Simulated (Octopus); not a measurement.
# TlCl (SMILES [Cl][Tl]) at PBE (scalar, in the pseudopotentials, sg15 potentials, pseudopotentials sg15, grid spacing 0.19 angstrom)

Aim: the vertical singlet–triplet gap of TlCl at PBE (scalar, in the pseudopotentials, sg15 potentials, pseudopotentials sg15, grid spacing 0.19 angstrom), from 2 runs. 

Program for the calculation: Octopus 16.4.

5 further runs of the same task are left out: 3 that didn't finish, 2 set aside as unsound or not needed.

**1. The molecule**

The species is TlCl (2 atoms), meant as a singlet with charge 0. As SMILES, `[Cl][Tl]`. The bond length is the measured one.

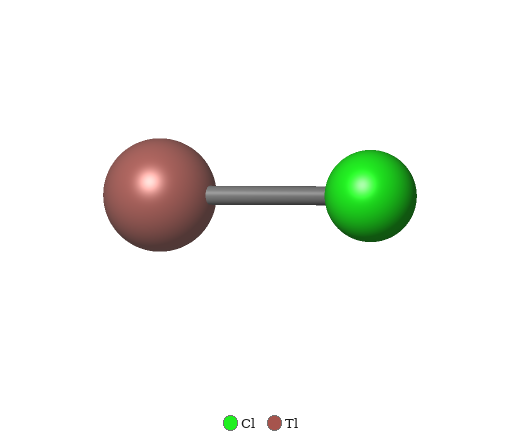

Viewed from a chosen angle; chlorine green, thallium brown.

**2. Energy and gradient at PBE (scalar, in the pseudopotentials, sg15 potentials, pseudopotentials sg15, grid spacing 0.19 angstrom)**

geometry.xyz

```xyz
2

Cl     0.000000     0.000000    -1.242413
Tl     0.000000     0.000000     1.242413
```

On the command line:

```
$ OMP_NUM_THREADS=1 octopus > gs.log
```

Standard output:

```text
Version                : 16.4
[... 113 lines left out ...]
** Warning:
[... 11 lines left out ...]
Converged eigenvectors: 0
#  State  Eigenvalue [eV]  Occupation    Error
[... 9 lines left out ...]
Converged eigenvectors: 0
#  State  Eigenvalue [eV]  Occupation    Error
[... 70 lines left out ...]
Converged eigenvectors: 0
#  State  Eigenvalue [eV]  Occupation    Error
[... 9 lines left out ...]
Converged eigenvectors: 0
#  State  Eigenvalue [eV]  Occupation    Error
[... 6 lines left out ...]
Info: SCF converged in   24 iterations
** Warning:
**   Some of the states are not fully converged!
[... 1 line left out ...]
Octopus emitted 2 warnings.
```

Run time: 21 s. Hardware: 1 thread of Arm Neoverse V1, shared host; peak memory 0.11 GiB.

**3. The triplet, same level**

geometry.xyz is that of step 2.

On the command line:

```
$ OMP_NUM_THREADS=1 octopus > gs.log
```

Standard output:

```text
Version                : 16.4
[... 103 lines left out ...]
** Warning:
[... 13 lines left out ...]
** Warning:
[... 18 lines left out ...]
Converged eigenvectors: 0
#  State  Spin  Eigenvalue [eV]  Occupation    Error
[... 5 lines left out ...]
  [output of 1 eigenvalues skipped: maximum error = 3.3E+00]
[... 15 lines left out ...]
Converged eigenvectors: 0
#  State  Spin  Eigenvalue [eV]  Occupation    Error
[... 100 lines left out ...]
Converged eigenvectors: 0
#  State  Spin  Eigenvalue [eV]  Occupation    Error
[... 5 lines left out ...]
  [output of 2 eigenvalues skipped: maximum error = 1.1E-07]
      5    dn      -15.931893    1.000000   ( 1.8E-07)
      6    dn      -15.839793    1.000000   ( 1.5E-07)
      7    up      -11.324215    1.000000   ( 2.9E-07)
[... 8 lines of this table left out ...]
     11    dn       -2.146515    0.000000   ( 2.1E-07)
                                                                  ^
Total Magnetic Moment:
 mz =   2.000000
Local Magnetic Moments (sphere radius [A] =   1.242):
 Ion                    mz
   1        Cl       0.498192
   2        Tl       0.359135
*********************** SCF CYCLE ITER #   32 ************************
 etot  = -1.71288085E+03 abs_ev   =  2.37E-05 rel_ev   =  8.83E-08
 ediff =        9.17E-07 abs_dens =  1.34E-05 rel_dens =  6.70E-07
Converged eigenvectors: 0
#  State  Spin  Eigenvalue [eV]  Occupation    Error
      1    up      -20.959946    1.000000   ( 9.8E-07)
      1    dn      -20.319235    1.000000   ( 1.1E-07)
      2    up      -16.556312    1.000000   ( 3.0E-07)
[... 4 lines of this table left out ...]
      5    up      -16.168130    1.000000   ( 1.7E-07)
  [output of 2 eigenvalues skipped: maximum error = 1.3E-07]
      5    dn      -15.931894    1.000000   ( 2.6E-07)
      6    dn      -15.839794    1.000000   ( 1.5E-07)
      7    up      -11.324216    1.000000   ( 1.7E-07)
[... 8 lines of this table left out ...]
     11    dn       -2.146516    0.000000   ( 5.5E-07)
                                                                  ^
Total Magnetic Moment:
 mz =   2.000000
Local Magnetic Moments (sphere radius [A] =   1.242):
 Ion                    mz
   1        Cl       0.498192
   2        Tl       0.359135
Info: SCF converged in   32 iterations
** Warning:
**   Some of the states are not fully converged!
Info: Number of matrix-vector products:       9565
Octopus emitted 3 warnings.
```

Run time: 68 s. Hardware: 1 thread of Arm Neoverse V1, shared host; peak memory 0.14 GiB.

**4. Results**

At PBE (scalar, in the pseudopotentials, sg15 potentials, pseudopotentials sg15, grid spacing 0.19 angstrom):

| quantity | value |
| --- | --- |
| singlet: total energy | -63.10025 Eh |
| singlet: dipole moment | 4.31 D |
| singlet: HOMO energy | -6.43 eV |
| triplet: total energy | -62.94721 Eh |
| triplet: dipole moment | 1.26 D |
| triplet: HOMO energy (highest over α and β) | -2.83 eV |
| vertical energy of the triplet above the singlet | 4.164 eV |

In words: At this shape the triplet lies 4.16 eV (402 kJ/mol) above the singlet.
